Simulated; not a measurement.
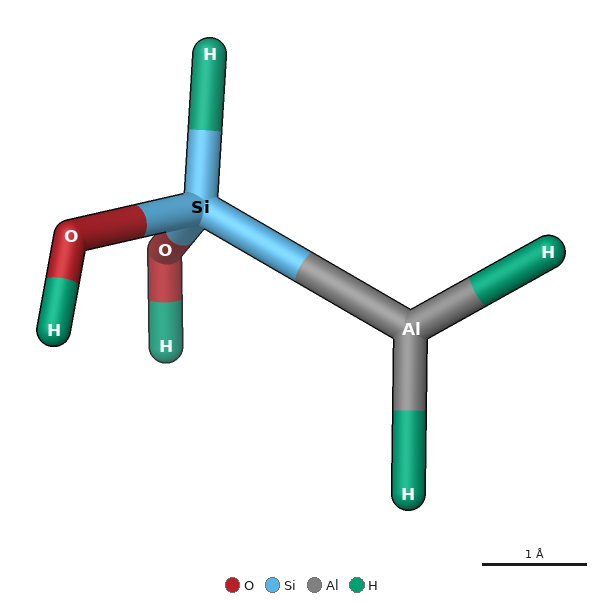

The picture shows the input geometry.

Input:

```yaml
crystal:
  periodic: [false, false, false]
  atoms:
    - {symbol: O, position_ang: [-0.378473, 1.572664, -1.091077]}
    - {symbol: Si, position_ang: [0.581388, 0.605175, -0.150200]}
    - {symbol: O, position_ang: [1.642681, -0.307796, -1.034927]}
    - {symbol: Al, position_ang: [-0.817129, -0.855754, 1.284986]}
    - {symbol: H, position_ang: [-1.108895, 1.166391, -1.558682]}
    - {symbol: H, position_ang: [1.455028, 1.565690, 0.564378]}
    - {symbol: H, position_ang: [1.304128, -1.079470, -1.490047]}
    - {symbol: H, position_ang: [-1.780773, -1.919705, 0.584997]}
    - {symbol: H, position_ang: [-0.809554, -0.793595, 2.873471]}
basis:
  gaussian: {orbitals: def2-SVP}
hamiltonian: {xc: {name: BLYP}}
md: {timestep: 0.5 fs, n_steps: 50, ensemble: nvt_nose_hoover, temperature: 300, initial_velocities: maxwell_boltzmann, seed: 112}
```

It was started with:

```sh
dft run in.yaml --threads 2 --pin off --events-out ev --progress --plain --max-ram 4352MiB
```

What the program printed (its end):

```
mean field -18642.36880348 eV, -685.0944172764 hartree, gradient 1.4e-5 eV, S^2 0.000000; 1 other end points of the search recorded, 0 dependent functions left out
the calculation of the forces begins
reference -18642.36916908 eV, -685.0944307120 hartree; 24, 24 occupied and 65, 65 virtual orbitals, 965 factors
md step    50: t =    25.00 fs  T =   138.2 K  F+E_penalty+E_count = -18642.36880348 eV  E_kin = 0.125027 eV  conserved = -18642.24566441 eV  (29 SCF iters)
Total energy: -18642.36916908 eV, -685.0944307120 hartree
Atom 0 at    -0.502601     1.626387    -1.048975 Å, force     0.682051    -1.005525     0.441909 eV/Å
Atom 1 at     0.583010     0.551879    -0.175002 Å, force     0.231983     0.526730    -0.851969 eV/Å
Atom 2 at     1.798465    -0.337879    -1.044537 Å, force    -0.483572     1.861485     0.823209 eV/Å
Atom 3 at    -0.825501    -0.817515     1.285845 Å, force    -0.922957    -0.449377     0.025298 eV/Å
Atom 4 at    -1.294697     1.202358    -1.438973 Å, force     0.153155    -0.035844     0.017205 eV/Å
Atom 5 at     1.441658     1.531532     0.503174 Å, force     0.186986     0.357136     0.263707 eV/Å
Atom 6 at     1.493517    -1.183688    -1.332590 Å, force    -0.481879    -1.539100    -0.677679 eV/Å
Atom 7 at    -2.134292    -1.491211     0.494101 Å, force     0.524539     0.201006     0.339456 eV/Å
Atom 8 at    -0.769779    -1.033520     2.900726 Å, force     0.109692     0.083489    -0.381137 eV/Å
Dipole moment:    -0.249110    -0.414882    -0.062601 e Å
```

The calculation finished and met its thresholds.

Cost: the run behind this (9 atoms in its input) took 59 s of wall time on 2 threads of AMD EPYC 7B13. The host was shared, and the program was a development build.
